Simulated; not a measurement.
# 64-atom supercell of rocksalt NaCl with displaced atoms, uniform strain +2.3 %, part 2 of 2

PAW. Earlier steps stand in the parts before.

**3. PBE0 on the same atoms**

The input, in.yaml:

```yaml
crystal:
  lattice:
    - [11.457600, 0.000000, 0.000000]
    - [0.000000, 11.457600, 0.000000]
    - [0.000000, 0.000000, 11.457600]
  atoms:
    - { symbol: Cl, position: [0.255383, 0.999073, 0.021560] }
    - { symbol: Cl, position: [0.236065, 0.009561, 0.513517] }
    - { symbol: Cl, position: [0.256838, 0.507299, 0.996188] }
    - { symbol: Cl, position: [0.230653, 0.490674, 0.491738] }
    - { symbol: Cl, position: [0.742913, 0.004665, 0.993974] }
    - { symbol: Cl, position: [0.744096, 0.014165, 0.484522] }
    - { symbol: Cl, position: [0.724089, 0.488390, 0.000787] }
    - { symbol: Cl, position: [0.764671, 0.474468, 0.540224] }
    - { symbol: Cl, position: [0.020316, 0.276702, 0.013948] }
    - { symbol: Cl, position: [0.000285, 0.234677, 0.497351] }
    - { symbol: Cl, position: [0.001136, 0.768610, 0.999328] }
    - { symbol: Cl, position: [0.984879, 0.739122, 0.483676] }
    - { symbol: Cl, position: [0.493631, 0.244060, 0.998235] }
    - { symbol: Cl, position: [0.487947, 0.254068, 0.513471] }
    - { symbol: Cl, position: [0.513860, 0.767024, 0.999679] }
    - { symbol: Cl, position: [0.502114, 0.724842, 0.493808] }
    - { symbol: Cl, position: [0.998572, 0.997135, 0.265802] }
    - { symbol: Cl, position: [0.018429, 0.032305, 0.746592] }
    - { symbol: Cl, position: [0.010611, 0.510732, 0.240786] }
    - { symbol: Cl, position: [0.985483, 0.490636, 0.760188] }
    - { symbol: Cl, position: [0.504969, 0.003088, 0.254315] }
    - { symbol: Cl, position: [0.503081, 0.970530, 0.779284] }
    - { symbol: Cl, position: [0.511486, 0.516897, 0.237684] }
    - { symbol: Cl, position: [0.483375, 0.527653, 0.756342] }
    - { symbol: Cl, position: [0.244739, 0.246735, 0.261504] }
    - { symbol: Cl, position: [0.237249, 0.228248, 0.768452] }
    - { symbol: Cl, position: [0.251031, 0.750393, 0.241971] }
    - { symbol: Cl, position: [0.253358, 0.741456, 0.747573] }
    - { symbol: Cl, position: [0.753065, 0.260689, 0.237162] }
    - { symbol: Cl, position: [0.711704, 0.252638, 0.758035] }
    - { symbol: Cl, position: [0.764425, 0.759821, 0.258657] }
    - { symbol: Cl, position: [0.755024, 0.767252, 0.720183] }
    - { symbol: Na, position: [0.007454, 0.997448, 0.014730] }
    - { symbol: Na, position: [0.009812, 0.002273, 0.509640] }
    - { symbol: Na, position: [0.000284, 0.503470, 0.997135] }
    - { symbol: Na, position: [0.011908, 0.478895, 0.510685] }
    - { symbol: Na, position: [0.481321, 0.992826, 0.981523] }
    - { symbol: Na, position: [0.496746, 0.995687, 0.510708] }
    - { symbol: Na, position: [0.479909, 0.471933, 0.999092] }
    - { symbol: Na, position: [0.499040, 0.488986, 0.511092] }
    - { symbol: Na, position: [0.239923, 0.267684, 0.017473] }
    - { symbol: Na, position: [0.254074, 0.246593, 0.486109] }
    - { symbol: Na, position: [0.266605, 0.755896, 0.982398] }
    - { symbol: Na, position: [0.257829, 0.764871, 0.510526] }
    - { symbol: Na, position: [0.751314, 0.234386, 0.993898] }
    - { symbol: Na, position: [0.767160, 0.217348, 0.503187] }
    - { symbol: Na, position: [0.765469, 0.768793, 0.991660] }
    - { symbol: Na, position: [0.733904, 0.757462, 0.513983] }
    - { symbol: Na, position: [0.286455, 0.995886, 0.270897] }
    - { symbol: Na, position: [0.249957, 0.998014, 0.744201] }
    - { symbol: Na, position: [0.238084, 0.508403, 0.265433] }
    - { symbol: Na, position: [0.219650, 0.505998, 0.776307] }
    - { symbol: Na, position: [0.750006, 0.016150, 0.267304] }
    - { symbol: Na, position: [0.742206, 0.993516, 0.741298] }
    - { symbol: Na, position: [0.776767, 0.500280, 0.237708] }
    - { symbol: Na, position: [0.755451, 0.498854, 0.753196] }
    - { symbol: Na, position: [0.988565, 0.242256, 0.241836] }
    - { symbol: Na, position: [0.003826, 0.268494, 0.762299] }
    - { symbol: Na, position: [0.997724, 0.763262, 0.247330] }
    - { symbol: Na, position: [0.024647, 0.766978, 0.765960] }
    - { symbol: Na, position: [0.497203, 0.260083, 0.235596] }
    - { symbol: Na, position: [0.494153, 0.237796, 0.748548] }
    - { symbol: Na, position: [0.503254, 0.757539, 0.243178] }
    - { symbol: Na, position: [0.484757, 0.762617, 0.747027] }
kpoints:
  mp_grid: { grid: [1, 1, 1] }
hamiltonian:
  xc: pbe0
scf:
  occupations: { method: fermi_dirac, width: 0.01 }
output:
  forces: true
  eigenvalues: true
  populations: true
  eigenstates: { kpoints: [[0, 0, 0]], e_range: [-6.0, 6.0], localisation: true }
```

Launch:

```sh
dft run in.yaml --threads 2 --pin off --max-ram 30400MiB --runs-dir r --events-out ev --progress --plain --backend cuda --devices 0, --max-vram 18GiB
```

The log of the run:

```text
Pseudopotentials: kind: paw
Functional definition: PBE0
  parameter a = 0.25
  parameter kappa = 0.804
  parameter beta = 0.06672455060314922
  exchange = (1 - a)*pbe_x(kappa = kappa, mu = beta*pi^2/3) + a*exact_x
  correlation = pbe_c(beta = beta)
Crystal: 64 atoms, lattice volume = 1504.115 Å³
Basis set: ecut = 420 eV, 29423 PW (Γ), exchange–correlation on 160×160×160 points (8 copies of the dense FFT grid, shifted against one another)
Bands: 320, of which v1, the nominal top of the filled ones, is band 256 counted from 1 (255 counted from 0)
Symmetry: 1 space group operations
Space group: P1 (ITA 1), of the structure as read, at distance tolerance 1.1e-4 Å
k-points: 1
Non-local potential: Cl, projectors of the file, l = 0: 2, l = 1: 2, l = 2: 2
Non-local potential: Na, projectors of the file, l = 0: 3, l = 1: 2, l = 2: 1
PAW form: soft (Blöchl's): semilocal exchange-correlation on the pseudo side does not see the compensation charge
PAW frozen core: Cl, regenerated for the run's functional, and the local potential with it (the file was generated under x = pbe(κ = 0.804, μ = 0.2195149727645171), c = pbe(β = 0.06672455060314922))
PAW frozen core: Na, regenerated for the run's functional, and the local potential with it (the file was generated under x = pbe(κ = 0.804, μ = 0.2195149727645171), c = pbe(β = 0.06672455060314922))
PAW one-centre angular grid: Cl, 110 points (default); XC on 64 Gauss nodes
PAW one-centre angular grid: Na, 110 points (default); XC on 64 Gauss nodes
Initial density: superposition of atomic densities (neutral atoms: chi_scale 0, normalization atom), corrected by the library's trained network
Initial wavefunctions: pseudopotential atomic-orbital guess
Functional: x = pbe(κ = 0.804, μ = 0.2195149727645171), c = pbe(β = 0.06672455060314922), warm-up for x = 0.75 pbe(κ = 0.804, μ = 0.2195149727645171) + 0.25 exact, c = pbe(β = 0.06672455060314922)
SCF iter   1: F=—  HF=-82220.694033 eV  |F-HF|=—  |Δ(HF+E_count)|=         —  Δρ=5.83e-4  dr2=8.75e-3  ethr=1.77e-3  ⟨swp⟩=13.0  Hψ=1544  notcnv=0
preconditioner: auto → none  [insulator: Δε(μ)=4.387 eV  Ē_g=11.953 eV  σ=0.010 eV  W_gap=1.00  n_scr=304 (ndim 8)  ℏωp=15.3 eV  f_vac=0.062  D(μ)=0.00/eV (n_scr^D=0)]
SCF iter   2: F=-82220.711198 eV  HF=-82220.711882 eV  |F-HF|=6.84e-4  |Δ(HF+E_count)|=   1.78e-2  Δρ=2.54e-4  dr2=1.30e-3  ethr=1.71e-6  ⟨swp⟩=10.0  Hψ=1293  notcnv=0  defer=13
SCF 1 stopped early in 2 iterations: F = -82220.711198 eV  dr2 = 1.30e-3
Initial density: handed on by an earlier stage of this run
Initial wavefunctions: those handed on with the density
Functional: x = 0.75 pbe(κ = 0.804, μ = 0.2195149727645171) + 0.25 exact, c = pbe(β = 0.06672455060314922)
Exchange kernel: α = 0.2500, full range, Wigner–Seitz truncation, v(0) = 4499.1470 eV·Å³, q-mesh 1×1×1, nearest image of the exchange supercell L = 11.46 Å, pair-density grid 50×50×50, without the augmentation charges, whose exchange is taken in its separable form (sized by the pseudopotential files, 80×80×80 at the most)
Frozen-core exchange: fock
SCF iter   1: F=—  HF=-82262.358128 eV  |F-HF|=—  |Δ(HF+E_count)|=         —  Δρ=4.65e-3  dr2=1.77e-1  ethr=2.54e-6  ⟨swp⟩=9.0  Hψ=1430  notcnv=0
preconditioner: auto → none  [insulator: Δε(μ)=6.442 eV  Ē_g=14.476 eV  σ=0.010 eV  W_gap=1.00  n_scr=304 (ndim 8)  ℏωp=15.3 eV  f_vac=0.061  D(μ)=0.00/eV (n_scr^D=0)]
SCF iter   2: F=—  HF=-82262.266146 eV  |F-HF|=—  |Δ(HF+E_count)|=   9.20e-2  Δρ=1.33e-3  dr2=2.56e-2  ethr=2.54e-6  ⟨swp⟩=5.0  Hψ=1107  notcnv=0
SCF iter   3: F=—  HF=-82262.348290 eV  |F-HF|=—  |Δ(HF+E_count)|=   8.21e-2  Δρ=7.00e-4  dr2=5.67e-3  ethr=2.54e-6  ⟨swp⟩=7.0  Hψ=1028  notcnv=0
iter 4 solved again at ethr=3.69e-8 eV; its pass at ethr=1.02e-6 eV (dr2=1.89e-4 eV) is discarded
SCF iter   4: F=—  HF=-82262.346592 eV  |F-HF|=—  |Δ(HF+E_count)|=   1.70e-3  Δρ=1.43e-4  dr2=3.16e-4  ethr=3.69e-8  ⟨swp⟩=2.0  Hψ=1264  notcnv=0
SCF iter   5: F=—  HF=-82262.347498 eV  |F-HF|=—  |Δ(HF+E_count)|=   9.06e-4  Δρ=5.14e-5  dr2=7.62e-5  ethr=3.69e-8  ⟨swp⟩=7.0  Hψ=834  notcnv=0
SCF iter   6: F=-82262.347491 eV  HF=-82262.347491 eV  |F-HF|=7.88e-8  |Δ(HF+E_count)|=   7.63e-6  Δρ=9.63e-6  dr2=8.06e-6  ethr=1.34e-8  ⟨swp⟩=3.0  Hψ=685  notcnv=0
SCF 2 stopped early in 6 iterations: F = -82262.347491 eV  dr2 = 8.06e-6
  Residual-converged pass: ⟨swp⟩=3.0  Hψ=821  notcnv=0  max |occ|·‖R‖ = 3.2e-6 eV (tolerance 6.7e-6 eV)  dr2=8.08e-6  dr2_onsite=6.11e-8  max |Δocc| = 0.0e0
[... from here the SCF cycle lines were not kept, up to the last twenty ...]
hybrid outer 1: dexx = +8.665e-2 eV, tail = 1.02e-4 eV
SCF iter   1: F=—  HF=-82262.346298 eV  |F-HF|=—  |Δ(HF+E_count)|=         —  Δρ=3.81e-5  dr2=1.10e-5  ethr=1.00e-7  ⟨swp⟩=14.0  Hψ=881  notcnv=0
preconditioner: auto → none  [insulator: Δε(μ)=6.455 eV  Ē_g=14.482 eV  σ=0.010 eV  W_gap=1.00  n_scr=304 (ndim 8)  ℏωp=15.3 eV  f_vac=0.073  D(μ)=0.00/eV (n_scr^D=0)]
SCF iter   2: F=—  HF=-82262.346291 eV  |F-HF|=—  |Δ(HF+E_count)|=   6.20e-6  Δρ=4.81e-6  dr2=3.59e-7  ethr=1.87e-9  ⟨swp⟩=3.0  Hψ=716  notcnv=0
SCF iter   3: F=—  HF=-82262.346293 eV  |F-HF|=—  |Δ(HF+E_count)|=   1.61e-6  Δρ=4.33e-6  dr2=1.70e-7  ethr=2.44e-11  ⟨swp⟩=11.0  Hψ=1179  notcnv=0
SCF iter   4: F=-82262.346293 eV  HF=-82262.346293 eV  |F-HF|=1.24e-9  |Δ(HF+E_count)|=   5.97e-8  Δρ=1.12e-6  dr2=6.49e-9  ethr=2.44e-11  ⟨swp⟩=3.0  Hψ=806  notcnv=0
SCF 3 converged in 4 iterations: F = -82262.346293 eV  dr2 = 6.49e-9
  Residual-converged pass: ⟨swp⟩=2.0  Hψ=554  notcnv=0  max |occ|·‖R‖ = 2.5e-6 eV (tolerance 2.5e-6 eV)  dr2=6.48e-9  dr2_onsite=1.89e-9  max |Δocc| = 0.0e0
hybrid outer 2: dexx = +1.640e-6 eV, tail = 2.89e-8 eV, Δε = 2.69e-3 eV (about 6.34e-5 eV left of the loop's levels), ΔF = 1.39e-3 eV/Å (tail 1.80e-4)
NSCF: frozen V_eff on 1 k-points
hybrid SCF converged: 2 outer / 10 inner (+2 warm-up), last move |dexx| = 1.64e-6 eV, tail = 2.89e-8 eV
Stability not checked: this state was not tested for a lower state beside it, because the functional holds exact exchange (a hybrid, or Hartree-Fock), whose exchange loop this test does not read (fock_operator; see scf.lower_state_search)
Free energy (F): -82262.346293 eV
Harris-Foulkes:  -82262.346293 eV  (|F-HF|=1.24e-9)
Internal energy: -82262.346293 eV  (E = F + TS)
E sigma→0 (E₀):  -82262.346293 eV
Fermi energy:    3.029877 eV
--- Per-component energies (eV) ---
  E_band       = -9119.261156
  E_kinetic    = 9068.311379
  E_local      = -50471.957186  (includes V_loc(G=0)·N_el)
  E_nonlocal   = 4596.231498
  E_hartree    = 17945.916622
  E_xc         = -3623.689162
  E_vxc        = -4274.858247  (∫ρ·V_xc dr)
  E_exx        = -2082.638760  (= α·E_x^exact, valence–valence)
  E_paw        = -28560.447547  (= ΣΔE_a)
  E_vpaw       = 236.446837  (= ΣTr[D̂ρ^β])
  E_aug_tail   = 0.001875  (compensation charges beyond the density's cutoff)
  E_ewald      = -29129.677671
  E_core_change = -4.397341  (= ΣΔE_core)
  E_smearing   = -0.000000  (= −TS)
  E_closure    = 0.000002  (closes the sum)
  Σ components = -82262.346293   (vs F -82262.346293, Δ=-1.46e-11)
--- Forces (eV/Å), atoms counted from 1 ---
  atom   1  Cl    -0.33882919    -0.03086055    -0.22297813
  atom   2  Cl     0.81717472    -0.43170526    -0.24131649
  atom   3  Cl    -0.45443990     0.11351608     0.37076852
  atom   4  Cl     0.61335390     0.10848242     0.48296533
  atom   5  Cl     0.37536382    -0.05843104     0.04724578
  atom   6  Cl    -0.27147614    -1.24505509     0.83416537
  atom   7  Cl     0.58721236     0.19719179    -0.19373316
  atom   8  Cl    -0.14272623    -0.00426504    -1.09325344
  atom   9  Cl    -0.74759446    -0.51671477    -0.26730514
  atom  10  Cl     0.06814553     0.34051845     0.02785070
  atom  11  Cl     0.11492334    -0.39926304    -0.19579162
  atom  12  Cl     0.44353149     0.22250176     0.57728809
  atom  13  Cl    -0.17278465    -0.22782406     0.04442998
  atom  14  Cl     0.09643444    -0.36675206    -0.22909484
  atom  15  Cl    -0.14867426    -0.35529560     0.03652346
  atom  16  Cl    -0.31091045     0.67101019     0.09622834
  atom  17  Cl     0.00743176     0.31468431    -0.29741302
  atom  18  Cl    -0.59332329    -0.72090032     0.29761372
  atom  19  Cl    -0.28092147    -0.14079314    -0.03603258
  atom  20  Cl     0.42878797     0.53609746     0.08311178
  atom  21  Cl     0.34173640     0.09314860     0.22732684
  atom  22  Cl    -0.13290090     1.07455219    -1.88383114
  atom  23  Cl    -0.22746509    -0.43267141     0.28042325
  atom  24  Cl    -0.01761175    -0.41380986    -0.07642144
  atom  25  Cl     0.19051784     0.05719491    -0.39558671
  atom  26  Cl     0.47304105     0.61471342    -0.10268437
  atom  27  Cl     0.10658909     0.16432506     0.21991654
  atom  28  Cl    -0.32718876     0.34662821    -0.07211518
  atom  29  Cl    -0.08765909    -0.22588136     0.21810910
  atom  30  Cl     0.89460467    -0.35394118    -0.09246735
  atom  31  Cl    -0.37578832    -0.06413992    -0.21060618
  atom  32  Cl     0.23325162    -0.14791362     1.40338255
  atom  33  Na     0.04544325     0.34325395     0.00894498
  atom  34  Na    -0.39546984    -0.25862706    -0.19072605
  atom  35  Na    -0.12306647     0.22276397     0.27963936
  atom  36  Na    -0.69684037     0.25080423    -0.16341788
  atom  37  Na     0.23370176     0.39039323     1.46535160
  atom  38  Na     0.08461052     0.12462932    -0.15983459
  atom  39  Na     0.57765557     0.49756335    -0.08021100
  atom  40  Na     0.10972538     0.06790015     0.01859621
  atom  41  Na     0.54686120    -0.35654397    -0.11683108
  atom  42  Na    -0.20823315     0.16850776     0.43117071
  atom  43  Na     0.09056687     0.00873485     0.57665264
  atom  44  Na    -0.24433300    -0.39110120    -0.42419947
  atom  45  Na    -0.17244728     0.39107530     0.03443465
  atom  46  Na    -0.13237015     1.68003674     0.18714960
  atom  47  Na    -0.46781381    -0.18684725     0.14545288
  atom  48  Na     0.34540936    -0.29765248    -1.26062522
  atom  49  Na    -0.79602320     0.00728703    -0.30064057
  atom  50  Na     0.05546017     0.11048259     0.40188020
  atom  51  Na     0.32929671     0.05821050    -0.30354043
  atom  52  Na     0.50272483    -0.28265625    -0.57790343
  atom  53  Na     0.04917368    -0.27055071    -0.78887926
  atom  54  Na     0.14283539     0.36146265     0.21361676
  atom  55  Na    -0.40626121     0.20513311     0.08183790
  atom  56  Na    -0.56066649     0.09381676     0.60377813
  atom  57  Na     0.25737377     0.07103478     0.30634673
  atom  58  Na    -0.03520902    -0.52591595    -0.08055676
  atom  59  Na     0.16643393    -0.18892784     0.15459596
  atom  60  Na    -0.56885957     0.03869662    -0.40214734
  atom  61  Na     0.08805372     0.04740645     0.16128033
  atom  62  Na    -0.55807281     0.18558798     0.20155719
  atom  63  Na     0.13317650    -0.18443605    -0.09396635
  atom  64  Na     0.44525251    -1.10005994     0.03480470
  max |Σ_I F_I| component: 3.30e-4 eV/Å
--- Band table (eV) ---
  k-point 0: bands = [... 244 lower levels ..., "-0.5472", "-0.5203", "-0.4756", "-0.4701", "-0.4410", "-0.4211", "-0.3875", "-0.3726", "-0.3201", "-0.2786", "-0.2170", "-0.1980", "6.2564", "7.7124", "7.9273", "8.0911", "8.1819", "8.2109", "8.3652", "8.5016", "8.5687", "8.6259", "8.6613", "8.7812", ... 52 higher levels ...]
--- Löwdin populations: 64 sites ---
  site symbol       q [e]
     0     Cl      7.6869
     1     Cl      7.6745
     2     Cl      7.6816
     3     Cl      7.6910
     4     Cl      7.6872
     5     Cl      7.6826
     6     Cl      7.6901
     7     Cl      7.7011
     8     Cl      7.6856
     9     Cl      7.6854
    10     Cl      7.6806
    11     Cl      7.6933
    12     Cl      7.6831
    13     Cl      7.6871
    14     Cl      7.6891
    15     Cl      7.6797
    16     Cl      7.6867
    17     Cl      7.6855
    18     Cl      7.6867
    19     Cl      7.6775
    20     Cl      7.6836
    21     Cl      7.6805
    22     Cl      7.6920
    23     Cl      7.6958
    24     Cl      7.6853
    25     Cl      7.6912
    26     Cl      7.6877
    27     Cl      7.6734
    28     Cl      7.6837
    29     Cl      7.6879
    30     Cl      7.6916
    31     Cl      7.6910
    32     Na      8.2700
    33     Na      8.2849
    34     Na      8.2779
    35     Na      8.2798
    36     Na      8.2889
    37     Na      8.2652
    38     Na      8.2849
    39     Na      8.2720
    40     Na      8.2838
    41     Na      8.2847
    42     Na      8.2773
    43     Na      8.2696
    44     Na      8.2814
    45     Na      8.2766
    46     Na      8.2691
    47     Na      8.2800
    48     Na      8.2790
    49     Na      8.2833
    50     Na      8.2791
    51     Na      8.2729
    52     Na      8.2818
    53     Na      8.2763
    54     Na      8.2697
    55     Na      8.2824
    56     Na      8.2808
    57     Na      8.2749
    58     Na      8.2904
    59     Na      8.2654
    60     Na      8.2696
    61     Na      8.2755
    62     Na      8.2830
    63     Na      8.2884
  spilling = 0.002231 (of n_electrons = 512.000000)
```

It took 1.7 min on 1 × NVIDIA H100 80GB HBM3 with 2 threads of AMD EPYC 7R13, shared host; peak host memory 3.3 GiB.

Top filled level -0.198 eV, lowest empty level 6.256 eV: 6.45 eV apart at the Γ point alone.

Frontier states and how far they spread:

| level (eV) | spin | filling | atoms sharing it | main element | its share | largest atom |
| --- | --- | --- | --- | --- | --- | --- |
| -0.22 | both | 2.00 | 9.2 | Cl | 0.94 | Cl8 (0.25) |
| -0.19 | both | 2.00 | 6.7 | Cl | 0.94 | Cl24 (0.32) |
| -0.17 | both | 2.00 | 7.4 | Cl | 0.94 | Cl12 (0.30) |
| -0.12 | both | 2.00 | 8.5 | Cl | 0.94 | Cl24 (0.22) |
| -0.08 | both | 2.00 | 4.4 | Cl | 0.94 | Cl23 (0.36) |
| -0.02 | both | 2.00 | 4.2 | Cl | 0.95 | Cl31 (0.36) |
| 0.00 | both | 2.00 | 4.6 | Cl | 0.95 | Cl8 (0.41) |
| 6.45 | both | 0.00 | 54.7 | Na | 0.60 | – |

Forces on the displaced atoms, rms: Cl 0.80, Na 0.73 eV/Å; the largest is 2.17 eV/Å.

Against PBEsol, the force components have a slope of 1.056 and differ by 0.026 eV/Å rms.

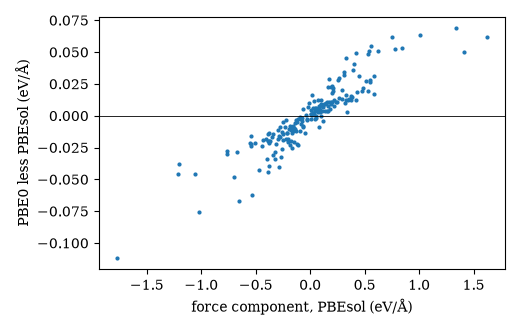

Change of each force component from PBEsol to PBE0.

**4. Results**

What follows sums up all 2 parts.

```
 level           time  top filled to lowest empty (eV)  pressure (GPa)  force change (eV/Å rms)
PBEsol     16 s (GPU)                             4.25           -0.07                        0
  PBE0  1.7 min (GPU)                             6.45               -                    0.026
```

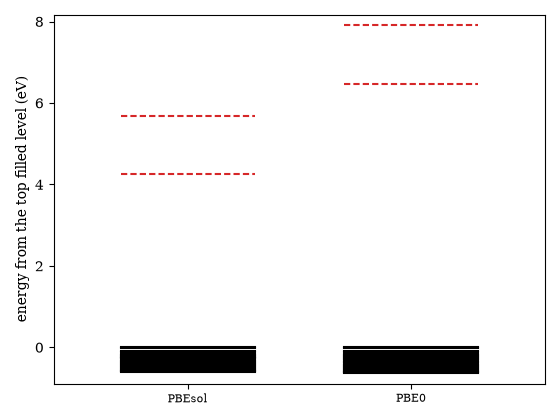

Levels near the gap by PBEsol, PBE0: filled black, empty red and dashed.

At the same k points, PBEsol gives a spacing 2.21 eV smaller than the 6.45 eV of PBE0. The PBE0 single point took about 6.5 times as long as the PBEsol one on the same kind of device. PBE0 forces are 6 % stiffer than those of PBEsol by the slope, and differ by 0.03 eV/Å rms. With one k point the spacing samples only the states that fold onto it, so it can exceed the gap over the zone.
